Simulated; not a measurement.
# Slab bands of 3 layers of Tl on Ag(111)

Aim: the slab bands of 3 layers of Tl on Ag(111), with their weight on the outer layers.

Main program and level: unnamed code; plane-wave DFT, PBE, built-in PAW, in the first sound run; inputs show where later runs differ.

### Step 1. The starting structure

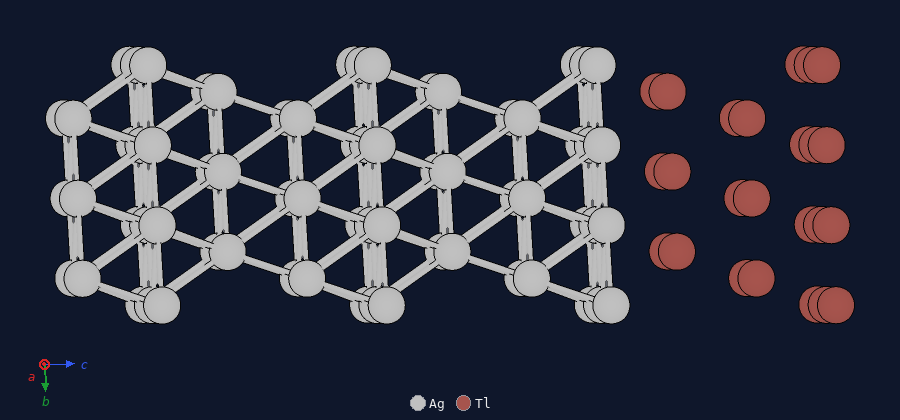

The starting structure, seen from the side, with the c axis across the page (silver light grey, thallium brown). 2×3×1 cells are drawn. Some periodic images of atoms are drawn too.

The cell holds 11 atoms: 8 Ag and 3 Tl. Its edges and angles: a = 2.892 Å, b = 2.892 Å, c = 41.614 Å, α = 90.0°, β = 90.0°, γ = 60.0°. Vacuum lies along c.

### Step 2. Relaxation

The structure is relaxed first, because levels and dipoles at a surface follow the positions of the outer atoms.

Input file input.yaml:

```yaml
crystal:
  lattice:
    - [2.8920667351, 0.0, 0.0]
    - [1.4460333675, 2.504603262, 0.0]
    - [0.0, 0.0, 41.6136260099]
  atoms:
    - { symbol: Ag, position: [0.6666666667, 0.6666666667, 0.2162753132] }
    - { symbol: Ag, position: [0.0, 0.0, 0.2730202506] }
    - { symbol: Ag, position: [0.3333333333, 0.3333333333, 0.3297651879] }
    - { symbol: Ag, position: [0.6666666667, 0.6666666667, 0.3865101253] }
    - { symbol: Ag, position: [0.0, 0.0, 0.4432550626] }
    - { symbol: Ag, position: [0.3333333333, 0.3333333333, 0.5] }
    - { symbol: Ag, position: [0.6666666667, 0.6666666667, 0.5567449374] }
    - { symbol: Ag, position: [0.0, 0.0, 0.6134898747] }
    - { symbol: Tl, position: [0.3333333333, 0.3333333333, 0.6702348121] }
    - { symbol: Tl, position: [0.6666666667, 0.6666666667, 0.7269797494] }
    - { symbol: Tl, position: [0.0, 0.0, 0.7837246868] }
kpoints:
  mp_grid: { grid: [18, 18, 1] }
hamiltonian:
  xc: pbe
scf:
  occupations: { method: fermi_dirac, width: 0.1 }
  convergence: { dr2_threshold: 1.0e-08 }
efield:
  axis: 3
  dipole_correction: true
  ramp_position: 0.97
  ramp_width: 0.06
relax:
  f_tol: 0.01
  max_steps: 60
  constraints: [{ sites: [2, 3, 4, 5] }]
output:
  write_potential: true
  write_density: true
  volumetric_format: npy
```

Command:

```bash
> dft run input.yaml --threads 4 --pin off --max-ram 12288MiB --backend cpu --events-out ev --progress --plain --runs-dir out
```

Numbers of over 12 decimals in the logs are rounded to 6 here.

The log of the run:

```text
Engine: dft, x86_64-unknown-linux-gnu
Pseudopotentials: kind: paw
Pseudopotential: Ag, paw, valence charge 19, recommended cutoff 420 eV (normal), Ag.paw
Pseudopotential: Tl, paw, valence charge 13, recommended cutoff 420 eV (normal), Tl.paw
Functional definition: PBE
  parameter kappa = 0.804
  parameter beta = 0.066725
  exchange = pbe_x(kappa = kappa, mu = beta*pi^2/3)
  correlation = pbe_c(beta = beta)
Crystal: 11 atoms, lattice volume = 301.427 Å³
Basis set: ecut = 420 eV, 5887 PW (Γ), exchange–correlation on 40×40×576 points (8 copies of the dense FFT grid, shifted against one another)
Bands: 115, of which v1, the nominal top of the filled ones, is band 96 counted from 1 (95 counted from 0)
Symmetry: 6 space group operations
Space group: P3m1 (ITA 156), of the structure as read, at distance tolerance 6.7e-5 Å
k-points: 37 of 324 (time reversal used)
Non-local potential: Ag, projectors of the file, l = 0: 3, l = 1: 2, l = 2: 2, l = 3: 1
Non-local potential: Tl, projectors of the file, l = 0: 2, l = 1: 2, l = 2: 2, l = 3: 1
PAW form: soft (Blöchl's): semilocal exchange-correlation on the pseudo side does not see the compensation charge
PAW one-centre angular grid: Ag, 590 points (default); XC on 64 Gauss nodes
PAW one-centre angular grid: Tl, 590 points (default); XC on 64 Gauss nodes
Initial density: superposition of atomic densities (neutral atoms: chi_scale 0, normalization atom), corrected by the library's trained network
Initial wavefunctions: pseudopotential atomic-orbital guess
Functional: x = pbe(κ = 0.804, μ = 0.219515), c = pbe(β = 0.066725)
SCF iter   1: F=—  HF=-95051.605825 eV  |F-HF|=—  |Δ(HF+E_count)|=         —  Δρ=1.97e-3  dr2=4.43e-1  ethr=1.77e-3  p=0.014 e·Å  D=8.15e-3 V/Å  ΔV_dip=-0.34 eV  dr2_dipole=2.08e-1  V_vac-E_F(+/−)=4.00/4.33 eV  ⟨swp⟩=7.1  Hψ=17477  notcnv=0  defer=206
efield: sawtooth ramp at fractional position 0.9700 (set: `efield.ramp_position`, or a place that a band, a saddle search or an elastic batch's reference lends), width 0.0600; the density the first Hamiltonian is built on has a dipole p = 0.014 e·Å; the dipole correction subtracts the counter field D = 8.15e-3 V/Å, which shifts the + side's vacuum level by -0.34 eV against the − side's; the planar-averaged density in the ramp window peaks in size at 2.0e-5 e/Å³
preconditioner: auto → LDOS  [metal: Δε(μ)=0.017 eV  Ē_g=11.593 eV  σ=0.100 eV  W_gap=0.04  n_scr=62 (ndim 8)  ℏωp=24.1 eV  f_vac=0.356  D(μ)=2.96/eV (n_scr^D=16)  β→1.0]
SCF iter   2: F=—  HF=-95051.602817 eV  |F-HF|=—  |Δ(HF+E_count)|=   3.01e-3  Δρ=1.07e-3  dr2=1.18e-2  ethr=2.32e-4  p=0.039 e·Å  D=2.35e-2 V/Å  ΔV_dip=-0.98 eV  dr2_dipole=1.41e-3  V_vac-E_F(+/−)=3.45/4.43 eV  ⟨swp⟩=1.9  Hψ=5176  notcnv=0  defer=246
SCF iter   3: F=—  HF=-95051.603586 eV  |F-HF|=—  |Δ(HF+E_count)|=   7.69e-4  Δρ=6.02e-4  dr2=3.16e-3  ethr=6.19e-6  p=0.038 e·Å  D=2.31e-2 V/Å  ΔV_dip=-0.96 eV  dr2_dipole=1.70e-5  V_vac-E_F(+/−)=3.47/4.43 eV  ⟨swp⟩=2.5  Hψ=7302  notcnv=0  defer=246
SCF iter   4: F=—  HF=-95051.603056 eV  |F-HF|=—  |Δ(HF+E_count)|=   5.29e-4  Δρ=2.00e-4  dr2=2.36e-4  ethr=1.65e-6  p=0.040 e·Å  D=2.38e-2 V/Å  ΔV_dip=-0.99 eV  dr2_dipole=6.92e-5  V_vac-E_F(+/−)=3.43/4.43 eV  ⟨swp⟩=2.1  Hψ=6560  notcnv=0  defer=246
SCF iter   5: F=—  HF=-95051.603037 eV  |F-HF|=—  |Δ(HF+E_count)|=   1.91e-5  Δρ=5.71e-5  dr2=1.80e-5  ethr=1.23e-7  p=0.040 e·Å  D=2.41e-2 V/Å  ΔV_dip=-1.00 eV  dr2_dipole=2.58e-6  V_vac-E_F(+/−)=3.42/4.43 eV  ⟨swp⟩=2.6  Hψ=7119  notcnv=0  defer=246
SCF iter   6: F=—  HF=-95051.603015 eV  |F-HF|=—  |Δ(HF+E_count)|=   2.23e-5  Δρ=2.11e-5  dr2=4.22e-6  ethr=9.41e-9  p=0.040 e·Å  D=2.42e-2 V/Å  ΔV_dip=-1.01 eV  dr2_dipole=1.55e-7  V_vac-E_F(+/−)=3.42/4.43 eV  ⟨swp⟩=2.4  Hψ=6584  notcnv=0  defer=246
SCF iter   7: F=—  HF=-95051.603318 eV  |F-HF|=—  |Δ(HF+E_count)|=   3.03e-4  Δρ=5.29e-6  dr2=1.81e-7  ethr=2.21e-9  p=0.040 e·Å  D=2.43e-2 V/Å  ΔV_dip=-1.01 eV  dr2_dipole=1.23e-8  V_vac-E_F(+/−)=3.42/4.42 eV  ⟨swp⟩=2.0  Hψ=6462  notcnv=0  defer=246
SCF iter   8: F=—  HF=-95051.603318 eV  |F-HF|=—  |Δ(HF+E_count)|=   2.76e-8  Δρ=2.50e-6  dr2=3.20e-8  ethr=9.48e-11  p=0.040 e·Å  D=2.43e-2 V/Å  ΔV_dip=-1.01 eV  dr2_dipole=6.35e-11  V_vac-E_F(+/−)=3.41/4.42 eV  ⟨swp⟩=2.2  Hψ=6565  notcnv=0  defer=246
SCF iter   9: F=-95051.603318 eV  HF=-95051.603318 eV  |F-HF|=2.52e-9  |Δ(HF+E_count)|=   4.54e-9  Δρ=3.67e-7  dr2=1.38e-9  ethr=5.24e-12  p=0.040 e·Å  D=2.43e-2 V/Å  ΔV_dip=-1.01 eV  dr2_dipole=4.36e-11  V_vac-E_F(+/−)=3.41/4.42 eV  ⟨swp⟩=9.1  Hψ=27906  notcnv=0
SCF 1 converged in 9 iterations: F = -95051.603318 eV  dr2 = 1.38e-9
  greatest PAW one-centre occupation: 1.000 electrons in one spin orbital (limit 2), on the Ag atom at site 5 (counted from 0), in its partial waves of l = 0
relax step   1: F+E_penalty+E_count = -95051.60331769 eV  Δ(F+E_penalty+E_count) = +0.000e0 eV  max|allowed force component| = 3.516e0 eV/Å  Δτ_max = 0.0000 Å  (9 SCF iters, accepted)
Initial density: handed on by an earlier stage of this run
Initial wavefunctions: those handed on with the density
iter 1 solved again at ethr=4.10e-5 eV; its pass at ethr=3.10e-3 eV (dr2=7.82e-2 eV) is discarded
SCF iter   1: F=—  HF=-95052.413058 eV  |F-HF|=—  |Δ(HF+E_count)|=         —  Δρ=3.77e-3  dr2=7.89e-2  ethr=4.10e-5  p=0.040 e·Å  D=2.43e-2 V/Å  ΔV_dip=-1.01 eV  dr2_dipole=4.59e-2  V_vac-E_F(+/−)=3.42/4.43 eV  ⟨swp⟩=2.0  Hψ=17992  notcnv=0  defer=249
efield: sawtooth ramp at fractional position 0.9700 (set: `efield.ramp_position`, or a place that a band, a saddle search or an elastic batch's reference lends), width 0.0600; the density the first Hamiltonian is built on has a dipole p = 0.040 e·Å; the dipole correction subtracts the counter field D = 2.43e-2 V/Å, which shifts the + side's vacuum level by -1.01 eV against the − side's; the planar-averaged density in the ramp window peaks in size at 1.1e-6 e/Å³
preconditioner: auto → LDOS  [metal: Δε(μ)=0.039 eV  Ē_g=11.483 eV  σ=0.100 eV  W_gap=0.10  n_scr=62 (ndim 8)  ℏωp=24.1 eV  f_vac=0.352  D(μ)=3.03/eV (n_scr^D=16)  β→1.0]
SCF iter   2: F=—  HF=-95052.410159 eV  |F-HF|=—  |Δ(HF+E_count)|=   2.90e-3  Δρ=1.59e-3  dr2=1.83e-2  ethr=4.10e-5  p=0.038 e·Å  D=2.27e-2 V/Å  ΔV_dip=-0.95 eV  dr2_dipole=3.00e-4  V_vac-E_F(+/−)=3.48/4.43 eV  ⟨swp⟩=2.0  Hψ=7383  notcnv=0  defer=249
SCF iter   3: F=—  HF=-95052.407600 eV  |F-HF|=—  |Δ(HF+E_count)|=   2.56e-3  Δρ=7.46e-4  dr2=4.10e-3  ethr=9.60e-6  p=0.037 e·Å  D=2.24e-2 V/Å  ΔV_dip=-0.93 eV  dr2_dipole=1.04e-3  V_vac-E_F(+/−)=3.50/4.43 eV  ⟨swp⟩=2.2  Hψ=7410  notcnv=0  defer=249
[...]
relax step  17: F+E_penalty+E_count = -95054.22644147 eV  Δ(F+E_penalty+E_count) = -2.959e-3 eV  max|allowed force component| = 7.222e-3 eV/Å  Δτ_max = 0.0615 Å  (8 SCF iters, accepted)
SCF iter   1: F=—  HF=-95054.226342 eV  |F-HF|=—  |Δ(HF+E_count)|=         —  Δρ=4.33e-4  dr2=8.08e-4  ethr=4.99e-6  p=0.039 e·Å  D=2.34e-2 V/Å  ΔV_dip=-0.97 eV  dr2_dipole=4.88e-6  V_vac-E_F(+/−)=3.50/4.47 eV  ⟨swp⟩=3.4  Hψ=10048  notcnv=0  defer=282
efield: sawtooth ramp at fractional position 0.9700 (set: `efield.ramp_position`, or a place that a band, a saddle search or an elastic batch's reference lends), width 0.0600; the density the first Hamiltonian is built on has a dipole p = 0.039 e·Å; the dipole correction subtracts the counter field D = 2.34e-2 V/Å, which shifts the + side's vacuum level by -0.97 eV against the − side's; the planar-averaged density in the ramp window peaks in size at 1.3e-4 e/Å³
preconditioner: auto → LDOS  [metal: Δε(μ)=0.035 eV  Ē_g=11.098 eV  σ=0.100 eV  W_gap=0.09  n_scr=62 (ndim 8)  ℏωp=24.1 eV  f_vac=0.287  D(μ)=3.59/eV (n_scr^D=18)  β→1.0]
SCF iter   2: F=—  HF=-95054.226307 eV  |F-HF|=—  |Δ(HF+E_count)|=   3.50e-5  Δρ=2.09e-4  dr2=5.41e-4  ethr=4.23e-7  p=0.039 e·Å  D=2.34e-2 V/Å  ΔV_dip=-0.97 eV  dr2_dipole=2.92e-4  V_vac-E_F(+/−)=3.50/4.47 eV  ⟨swp⟩=2.1  Hψ=8153  notcnv=0  defer=278
SCF iter   3: F=—  HF=-95054.226264 eV  |F-HF|=—  |Δ(HF+E_count)|=   4.32e-5  Δρ=6.75e-5  dr2=3.70e-5  ethr=2.83e-7  p=0.039 e·Å  D=2.34e-2 V/Å  ΔV_dip=-0.97 eV  dr2_dipole=3.34e-5  V_vac-E_F(+/−)=3.50/4.47 eV  ⟨swp⟩=2.0  Hψ=7180  notcnv=0  defer=278
SCF iter   4: F=—  HF=-95054.226289 eV  |F-HF|=—  |Δ(HF+E_count)|=   2.45e-5  Δρ=8.12e-5  dr2=2.56e-5  ethr=1.94e-8  p=0.039 e·Å  D=2.34e-2 V/Å  ΔV_dip=-0.97 eV  dr2_dipole=6.79e-9  V_vac-E_F(+/−)=3.50/4.47 eV  ⟨swp⟩=2.9  Hψ=7907  notcnv=0  defer=278
SCF iter   5: F=—  HF=-95054.226267 eV  |F-HF|=—  |Δ(HF+E_count)|=   2.19e-5  Δρ=1.46e-5  dr2=5.84e-7  ethr=1.34e-8  p=0.039 e·Å  D=2.34e-2 V/Å  ΔV_dip=-0.98 eV  dr2_dipole=8.95e-9  V_vac-E_F(+/−)=3.50/4.47 eV  ⟨swp⟩=2.0  Hψ=7523  notcnv=0  defer=278
SCF iter   6: F=—  HF=-95054.226558 eV  |F-HF|=—  |Δ(HF+E_count)|=   2.92e-4  Δρ=2.59e-6  dr2=1.80e-8  ethr=3.06e-10  p=0.039 e·Å  D=2.34e-2 V/Å  ΔV_dip=-0.98 eV  dr2_dipole=1.38e-9  V_vac-E_F(+/−)=3.50/4.47 eV  ⟨swp⟩=3.0  Hψ=8901  notcnv=0  defer=278
SCF iter   7: F=-95054.226558 eV  HF=-95054.226558 eV  |F-HF|=9.46e-10  |Δ(HF+E_count)|=   1.81e-8  Δρ=1.15e-6  dr2=5.43e-9  ethr=5.24e-12  p=0.039 e·Å  D=2.34e-2 V/Å  ΔV_dip=-0.98 eV  dr2_dipole=8.41e-10  V_vac-E_F(+/−)=3.50/4.47 eV  ⟨swp⟩=8.7  Hψ=25782  notcnv=0
WARN: efield: at this solve's end the planar-averaged density reaches 1.18e-4 e/Å³ inside the ramp window [0.9460, 0.0540] (bound 1e-5 e/Å³); the window's nearer edge stands 3.95 Å from this solve's nearest atom along the axis. Its work functions, free energy, forces, stress, dipole, levels and responses can be off, and this figure does not tell by how much. The cell may have no vacuum along `efield.axis`. A short vacuum, a low `basis.ecutwfc` or `basis.ecutrho_ratio` and negative occupations (`scf.occupations.method`) can put density there. See the manual's quickstart, § The vacuum guard
SCF 18 converged in 7 iterations: F = -95054.226558 eV  dr2 = 5.43e-9
relax step  18: F+E_penalty+E_count = -95054.22655849 eV  Δ(F+E_penalty+E_count) = -1.170e-4 eV  max|allowed force component| = 1.890e-3 eV/Å  Δτ_max = 0.0261 Å  (7 SCF iters, accepted)
NSCF: frozen V_eff on 37 k-points
the band table was solved once a step of the walk had ended and its energy, with any forces and stress, was formed, with the checks that follow a solve (20786 applications of the Hamiltonian). They found nothing against the state; the energy, forces and stress were not computed again (output.eigenvalues in the input reference)
WARN: The output density's exchange-correlation potential varies sharply where the density is thin. Do not read a vacuum level from v_tot or v_xc, or from such a field of the output density. On a cell that repeats whose density bears no net charge and no dipole along the vacuum's axis use v_es (v_loc + v_h of the components); under efield.dipole_correction with no amplitude use v_es + v_field, which holds any externa [...]
SCF converged after 7 iterations
Free energy (F): -95054.226558 eV
Harris-Foulkes:  -95054.226558 eV  (|F-HF|=9.46e-10)
Internal energy: -95054.108441 eV  (E = F + TS)
E sigma→0 (E₀):  -95054.167500 eV
Entropy (-TS):   -0.118118 eV (-10.738 meV/atom)
Fermi energy:    9.821038 eV
Dipole field:    D = 0.023477 V/Å  (p = 0.039109 e·Å, saw-weighted, corrected)
Work function:   Φ+ = 3.4944 eV (in doubt: plateau slope 1.3e-2 eV/Å)   Φ− = 4.4732 eV
Levels:          The Fermi level and band energies are counted from a zero that moves with the ramp; work functions are not
Vacuum region:   at the solve's end the planar-averaged density reaches 1.18e-4 e/Å³ inside the ramp window [0.9460, 0.0540] (bound 1e-5 e/Å³)
--- Per-component energies (eV) ---
  E_band       = -3038.814364
  E_kinetic    = 5231.521895
  E_local      = -442867.853017  (includes V_loc(G=0)·N_el)
  E_nonlocal   = 1592.347311
  E_hartree    = 219714.078002
  E_xc         = -2175.362607
  E_vxc        = -2311.589489  (∫ρ·V_xc dr)
  E_paw        = -61710.818571  (= ΣΔE_a)
  E_vpaw       = -4113.755829  (= ΣTr[D̂ρ^β])
  E_aug_tail   = 0.002716  (compensation charges beyond the density's cutoff)
  E_efield     = 0.000459  (sawtooth field / dipole correction)
  E_vefield    = 2.387305  (∫n·V_field dr)
  E_ewald      = 185161.975370
  E_smearing   = -0.118118  (= −TS)
  E_closure    = -0.000000  (closes the sum)
  Σ components = -95054.226558   (vs F -95054.226558, Δ=0.00e0)
--- Forces (eV/Å), atoms counted from 1 ---
  atom   1  Ag     0.00000000    -0.00000000     0.00005600
  atom   2  Ag     0.00000000     0.00000000    -0.00011503
  atom   3  Ag    -0.00000000     0.00000000    -0.16849878
  atom   4  Ag    -0.00000000     0.00000000    -0.02385261
  atom   5  Ag     0.00000000    -0.00000000     0.01556858
  atom   6  Ag     0.00000000    -0.00000000     0.17743245
  atom   7  Ag    -0.00000000     0.00000000    -0.00014246
  atom   8  Ag     0.00000000     0.00000000     0.00001250
  atom   9  Tl     0.00000000     0.00000000    -0.00129522
  atom  10  Tl    -0.00000000    -0.00000000    -0.00106432
  atom  11  Tl    -0.00000000    -0.00000000     0.00189026
  max |Σ_I F_I| component: 8.64e-6 eV/Å
--- Band table (eV; the first three rows and the last of 37) ---
  k-point 0: bands = [... 92 lower, 6.6998, 6.6998, 6.7968, 6.8103, 6.8103, 7.5404, 8.4322, 9.6123, ... 15 higher]
  k-point 1: bands = [... 92 lower, 6.5802, 6.6862, 6.7022, 6.8140, 7.0952, 7.7674, 8.6581, 9.7851, ... 15 higher]
  k-point 2: bands = [... 92 lower, 6.6055, 6.7083, 6.8242, 6.9738, 7.5198, 8.2461, 9.1562, 10.2113, ... 15 higher]
  k-point 36: bands = [... 92 lower, 10.1854, 10.5572, 10.6216, 10.8244, 13.0484, 13.0492, 13.0537, 13.2695, ... 15 higher]
--- Relaxed structure (18 steps of the walk, 17 accepted, 0 SCFs on fresh bases) ---
  F+E_penalty+E_count = -95054.22655849 eV   max|allowed force component| = 1.890e-3 eV/Å
  atoms:
    - { symbol: Ag, position: [0.666667, 0.666667, 0.213717] }
    - { symbol: Ag, position: [-1.6395210187074972e-18, 7.345357073152355e-19, 0.271826] }
    - { symbol: Ag, position: [0.333333, 0.333333, 0.329765] }
    - { symbol: Ag, position: [0.666667, 0.666667, 0.386510] }
    - { symbol: Ag, position: [0.0, 0.0, 0.443255] }
    - { symbol: Ag, position: [0.333333, 0.333333, 0.500000] }
    - { symbol: Ag, position: [0.666667, 0.666667, 0.558136] }
    - { symbol: Ag, position: [4.019768405735698e-18, -1.800930512911759e-18, 0.616419] }
    - { symbol: Tl, position: [0.333333, 0.333333, 0.684907] }
    - { symbol: Tl, position: [0.666667, 0.666667, 0.770657] }
    - { symbol: Tl, position: [9.223977624407103e-17, -4.1325123931287324e-17, 0.850934] }
```

The job ended after 6.5 min (4 threads of Intel Xeon 6975P-C (Granite Rapids), shared host; peak memory 1.7 GiB).

Relaxation path:

```
step  energy less that of the first step (eV)  largest force component (eV/Å)
   1                                   0.0000                          3.5163
   2                                  -0.8038                          2.1469
   3                                  -1.3237                          1.4843
   4                                  -1.6538                          1.0389
   5                                  -1.8783                          0.7433
   6                                  -2.0500                          0.6119
   7                                  -2.1935                          0.4955
   8                                  -2.3034                          0.3481
   9                                  -2.3926                          0.2507
  10                                  -2.4667                          0.1814
  11                                  -2.5250                          0.1315
  12                                  -2.5683                          0.0917
  13                                  -2.5980                          0.0588
  14                                  -2.6155                          0.0331
  15                                  -2.6202                          0.0641
  16                                  -2.6152                          0.1286
  17                                  -2.6231                          0.0072
  18                                  -2.6232                          0.0019
```

Relaxation step 16 was tried and not accepted.

Forces are held to the 6 operations that the run works with; a distortion that breaks them can't arise in this run.

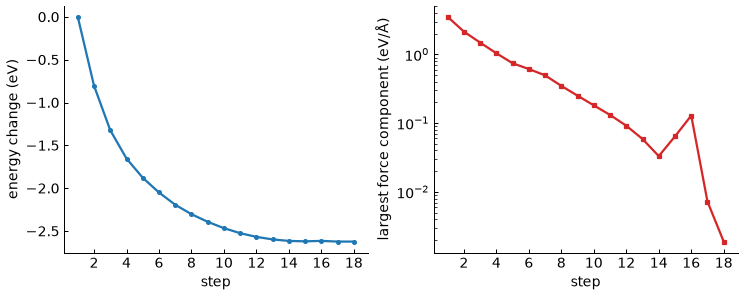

Energy and largest force along the relaxation.

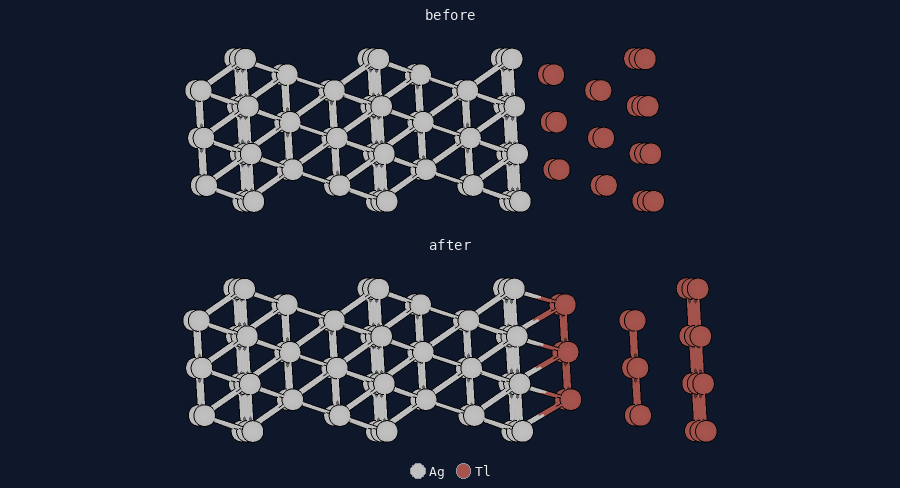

Before and after, at one scale.

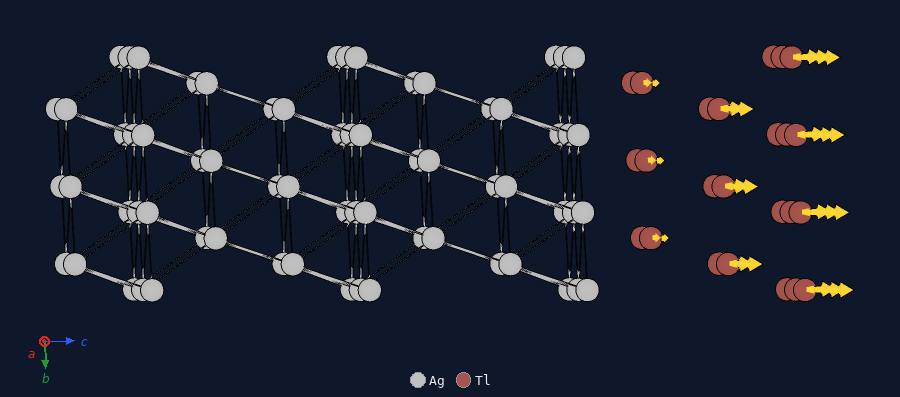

Displacements in the relaxation, scaled; the longest in the cell stands for 2.80 Å. 2×3×1 cells are drawn. Some periodic images of atoms are drawn too.

The atoms that moved most (Å):

```
atom     dx     dy      dz  length
Tl11  0.000  0.000   2.797   2.797
Tl10  0.000  0.000   1.818   1.818
 Tl9  0.000  0.000   0.611   0.611
 Ag8  0.000  0.000   0.122   0.122
 Ag1  0.000  0.000  -0.106   0.106
 Ag7  0.000  0.000   0.058   0.058
 Ag2  0.000  0.000  -0.050   0.050
```

This step gave:

```yaml
energy_at_zero_smearing: -95054.1675 eV
work_function_upper_face: 3.494 eV
work_function_lower_face: 4.473 eV
dipole_along_the_normal: 0.03911 e·Å
step_between_the_vacuum_levels: -0.9788 eV
```

The relaxation took 18 steps and lowered the energy by 2.6 eV; the largest force on the free atoms ends at 0.0019 eV/Å.

The work function of the upper face is 3.49 eV. The program marks this work function as in doubt.

(Part 1 of 3 ends here.)

[Logs are printed without paths, hosts, clocks, repeated set-up lines and the standing remarks that a program may print on its own settings, such as how far it seeks lower states.]

[Hosts, paths, dates, database ids (printed as entryN), source tags and the programs' standing remarks are cut or masked in the printed files.]

[Maps of the electrostatic potential energy from the program leave out the sawtooth potential of an applied field or a dipole correction, so their vacuum need not be flat; planar profiles and work functions include it.]
